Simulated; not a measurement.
# States layer by layer in 1T-TiS₂ monolayer

The density of states of 1T-TiS₂ monolayer, projected onto the atoms of each layer (PBEsol-D3(BJ), 48 × 48 k-points in the plane). Symbols along the top name the layers, the dashed line is the Fermi level. The brightest or darkest 1 % of values share one colour.

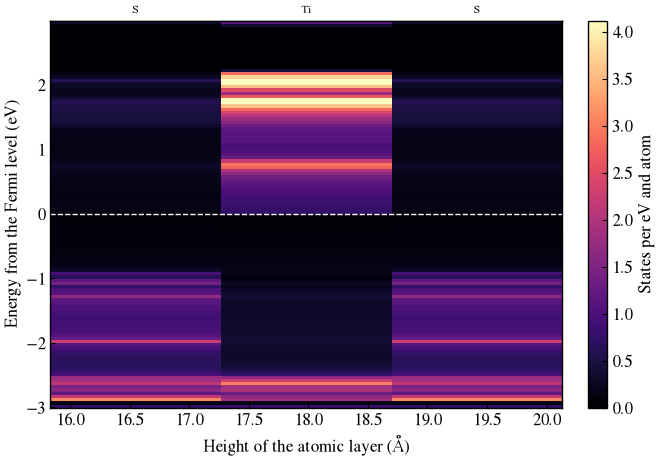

Within 1 eV of the Fermi level the Ti layer at 18.0 Å has the most states, 0.73 per eV and atom, and the S layers at 16.6 and 19.4 Å the fewest, 0.19.

Values given without a source come from calculations.

Run time: 39 s on 4 threads of Arm Neoverse V2, shared host (SCF, bands and DOS, PBEsol-D3(BJ), TiS2, 3 atoms, k-mesh 48×48×1, cutoff 420 eV).
